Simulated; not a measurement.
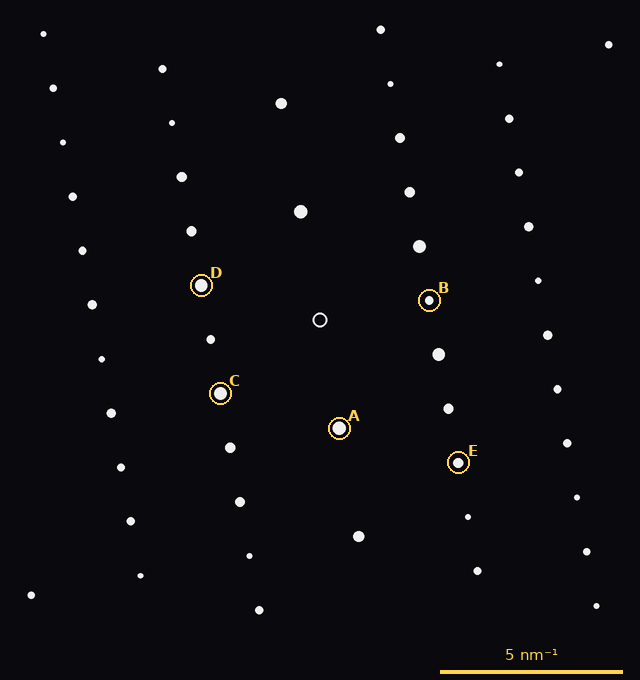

Kinematic zone-axis pattern, calculated for 120 keV electrons with B = 0.8 Å². The zone axis points towards the electron source and the pattern is seen from the source side.

AcN, space group P6_3/mmc (No. 194), a = 3.77 Å, c = 6.58 Å (hexagonal axes). Structure: the geometry relaxed at fixed volume with DFT PBE, scalar-relativistic, plane waves, PAW; the starting structure was generated, so it need not be a known form of this composition.

```cif
data_structure
_symmetry_space_group_name_H-M 'P6_3/mmc'
_symmetry_Int_Tables_number 194
_cell_length_a 3.7712
_cell_length_b 3.7712
_cell_length_c 6.5831
_cell_angle_alpha 90.000
_cell_angle_beta 90.000
_cell_angle_gamma 120.000
_cell_volume 81.08
loop_
_atom_site_label
_atom_site_type_symbol
_atom_site_symmetry_multiplicity
_atom_site_Wyckoff_symbol
_atom_site_fract_x
_atom_site_fract_y
_atom_site_fract_z
_atom_site_occupancy
Ac1 Ac 2 c 0.33333 0.66667 0.25000 1
N1 N 2 a 0.00000 0.00000 0.00000 1
```

Spot A is indexed 0 0 -2 and spot B 0 1 0.

Give hkl for C, D, E.

Answer. C = (1/2)A − B = 0 -1 -1 (d = 2.926 Å). D = −(1/2)A − B = 0 -1 1 (d = 2.926 Å). E = (3/2)A + B = 0 1 -3 (d = 1.821 Å).

Give [uvw].

Answer. The cross product of A and B is parallel to [100]; every spot obeys hu + kv + lw = 0.

What are the spacings of A and B and the angle between them?

Answer. d(A) = 3.292 Å, d(B) = 3.266 Å, and the angle is 90.0°.

Timing: the PBE fixed-volume relaxation behind this (4 atoms in its input) took 52 s of wall time on 2 threads (processor not recorded). The program was a development build.
